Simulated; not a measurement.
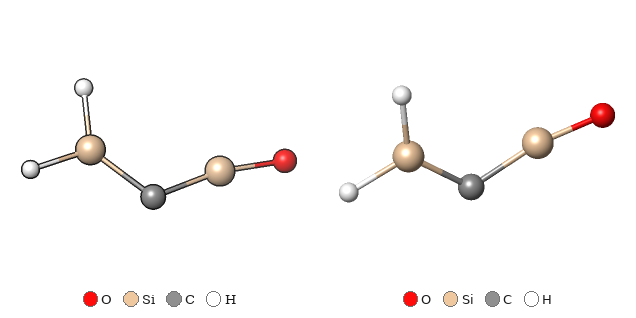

The same structure drawn twice, from different directions.

The geometry was computed by an optimisation with PBE0-D4/def2-TZVP. No frequency run is at hand to confirm it as a minimum.

Count the atoms of each element.

Answer. CH2OSi2, 6 atoms: 1 carbon, 2 hydrogen, 1 oxygen and 2 silicon.

How many sets of symmetry-equivalent atoms are there?

Answer. 6: 1 O, 1 Si, 1 C, 1 Si, 1 H, 1 H.

What is the point group of this geometry?

Answer. Cs.

The PBE0-D4/def2-TZVP run behind this (6 atoms in its input) took 18 s on 2 threads of Arm Neoverse V2. The host was shared, so the time is rough. The program was a development build.
